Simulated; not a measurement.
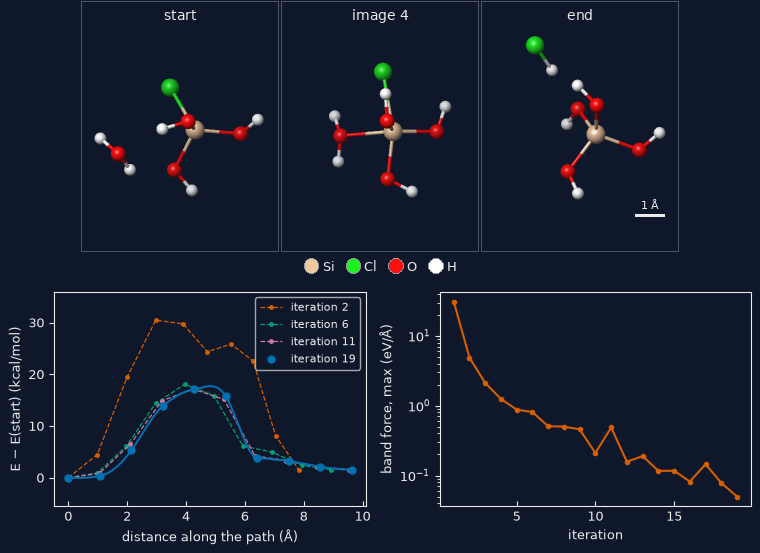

A nudged-elastic-band calculation for SiH₅O₄Cl. Images are numbered from 0 (start) to 9 (end). The plot follows the band through its iterations. The picture is a ball-and-stick view, seen at a tilt.

The calculation used RKS PBE0/def2-SVP. Settings: 8 movable images; no climbing image; force threshold 0.05 eV/Å; iteration limit 60; starting path through a guess of the saddle point.

Q: How did the profile develop, and is the result final?

A: The run is converged, with reservations. The band converged in 19 iterations. The largest component of the band force went from 31 to 0.05 eV/Å. No image climbed, so unless symmetry puts the highest image on the saddle point, the true maximum along this path can be higher. The first iteration put the highest image at 138.5 kcal/mol. Forward barrier 17.1 kcal/mol, backward barrier 15.5 kcal/mol, with image 4 at the top; the reaction energy is +1.6 kcal/mol.

Cost: 4.7 min on 2 threads of Intel(R) Xeon(R) 6975P-C (Granite Rapids), on a shared host, peak memory 0.31 GiB.
